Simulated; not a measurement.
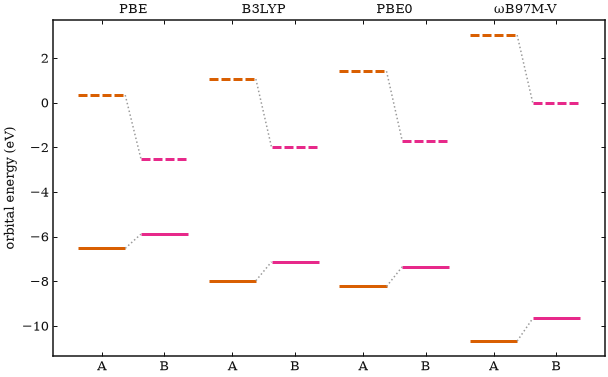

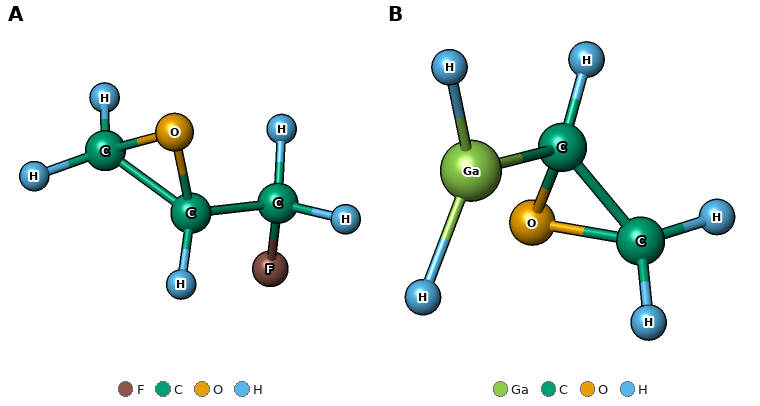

One change: A, C₃H₅FO (SMILES FC[C@@H]1CO1), becomes B, C₂H₅GaO (SMILES [GaH2][C@H]1CO1). CH₂F (bound through C) on C is replaced by GaH₂. HOMO (solid) and LUMO (dashed) computed in def2-TZVPP at PBE0-D4/def2-TZVP geometries, both minima by their frequencies, gas phase. Empty levels above zero depend strongly on the basis.

What does the change do to HOMO and LUMO?

Answer. PBE: the HOMO rises by 0.64 eV, the LUMO falls by 2.84 eV, and the separation goes from 6.86 to 3.38 eV. B3LYP: the HOMO rises by 0.85 eV, the LUMO falls by 3.06 eV, and the separation goes from 9.03 to 5.13 eV. PBE0: the HOMO rises by 0.88 eV, the LUMO falls by 3.11 eV, and the separation goes from 9.64 to 5.65 eV. ωB97M-V: the HOMO rises by 1.02 eV, the LUMO falls by 3.04 eV, and the separation goes from 13.70 to 9.64 eV.

Do the functionals agree on the effect?

Answer. They agree on the direction for both levels; the HOMO shift lies between 0.64 and 1.02 eV and the LUMO shift between −3.11 and −2.84 eV, while the separations themselves differ by up to 6.8 eV between functionals.

Caveats: one conformer of each flexible molecule.
